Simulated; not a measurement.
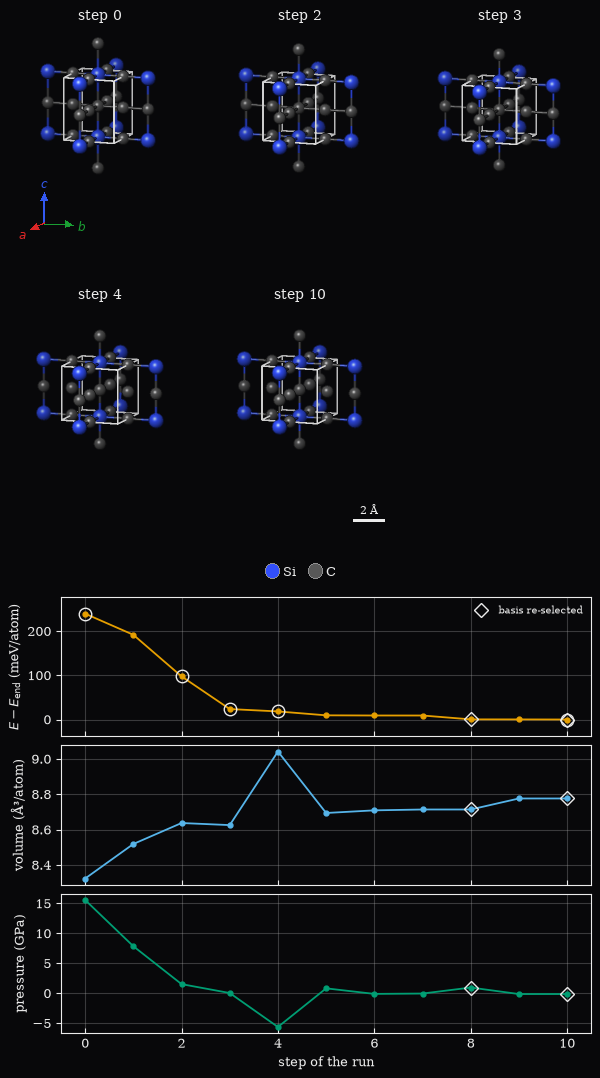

Frames of a relaxation of solid SiC5 (a generated structure, set up in P4/mmm) (coarse preliminary run), marked on the history of the run. The picture is a ball-and-stick view of the cell of the calculation, seen slightly off an axis.

Theory: DFT PBE, scalar-relativistic, plane waves, PAW. Settings: plane-wave cutoff 420 eV; k-point mesh 6 × 6 × 4; occupations gaussian; smearing width 0.1 eV; no spin polarisation; cell and atoms relaxed; force threshold 0.04 eV/Å; at most 70 steps.

Describe the path.

Answer. No atom moves by more than 0.005 Å relative to the cell. Cell: a = b 3.475 → 3.834 Å (+10.3 %), c 4.136 → 3.582 Å (−13.4 %). Volume +5.4 %. Some distances before and after: C–Si 2.068 → 1.791 Å, C–C 1.738 → 1.917 Å, C–Si 1.738 → 1.917 Å. The space group stays P4/mmm (No. 123). After 8 accepted moves (10 points after the start) the energy has fallen by 240 meV per atom. All forces vanish by symmetry, so only the cell relaxes. Pressure: 15.58 GPa at the start and −0.12 GPa at the end. At 2 points the geometry stayed and the basis and grid were re-selected for the new cell (energy shift of 8.7 meV per atom at most each time). Energy changes below include the shifts from bases selected anew. From step 0 to 2: volume +3.8 %, energy −142 meV per atom. From step 2 to 3: volume −0.1 %, energy −74.0 meV per atom. From step 3 to 4: volume +4.8 %, energy −5.4 meV per atom. From step 4 to 10: volume −2.9 %, energy −18.3 meV per atom.

| step | E − E(0), meV/atom | pressure, GPa | volume, Å³/atom | note |
| --- | --- | --- | --- | --- |
| 0 | 0.00 | 15.58 | 8.324 |  |
| 1 | -47.81 | 7.86 | 8.519 |  |
| 2 | -141.96 | 1.53 | 8.638 |  |
| 3 | -215.92 | 0.05 | 8.626 |  |
| 4 | -221.28 | -5.62 | 9.042 |  |
| 5 | -230.12 | 0.83 | 8.694 |  |
| 6 | -230.50 | -0.10 | 8.709 |  |
| 7 | -230.52 | -0.04 | 8.714 |  |
| 8 | -239.26 | 0.96 | 8.714 | same geometry, new basis |
| 9 | -239.37 | -0.12 | 8.776 |  |
| 10 | -239.58 | -0.12 | 8.776 | same geometry, new basis |

Limits of the set-up: the k-point mesh may be coarse for a cell with partly filled bands.

Time and hardware: the PBE cell relaxation behind this (6 atoms in its input) took 30 s (wall time) on one thread of Intel Xeon at 2.7 GHz, with a peak memory of 0.35 GiB. Launch command: `dft run input.yaml --threads 1 --pin off --max-ram 2560MiB --backend cpu --events-out ev --progress --plain --runs-dir out`. The host was shared with other jobs. The program was a development build.
